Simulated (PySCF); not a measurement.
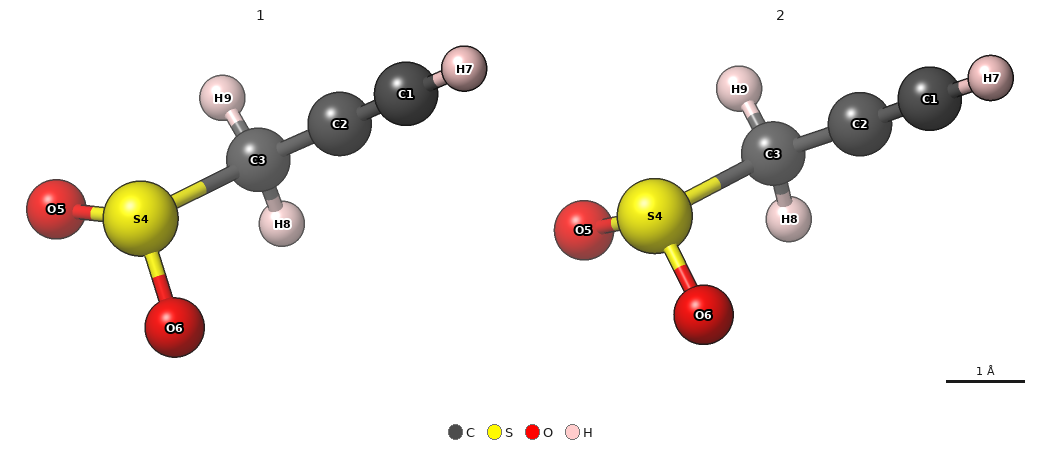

Two geometries of C₃H₃O₂S (charge −1), drawn at one scale. One is the start of a relaxation, the other its converged end. A ball-and-stick model, seen from a free direction.

Level of theory: PySCF, PBE0-D3(BJ)/def2-SVP geometry optimisation, gas phase. 

Question: Which geometry has the lower energy?

Answer: Structure 2 is the relaxed one. The start comes from GFN2-xTB. The atom that moves furthest after the best rigid fit is O5 (0.37 Å). By element the largest moves are O 0.37 Å, H 0.18 Å, C 0.11 Å, S 0.10 Å. Some distances before and after: C1–H7 1.049 → 1.072 Å, S4–O5 1.489 → 1.507 Å, S4–O6 1.485 → 1.502 Å, C1–C2 1.203 → 1.220 Å. Bond angles that change, for instance: S4–C3–H8 103.8° → 97.6°, C2–C3–S4 112.0° → 115.3°, C3–S4–O5 99.3° → 97.0°. Over 9 geometry steps the energy falls by 9.28 kJ/mol. Largest force component: 1 eV/Å at the start, 0.01 eV/Å at the end.

Limits of the set-up: the basis has no diffuse functions, which an anion needs.

Time and hardware: the PBE0-D3(BJ)/def2-SVP geometry optimisation behind this (9 atoms in its input) took 34 s of wall time on one thread (processor not recorded).
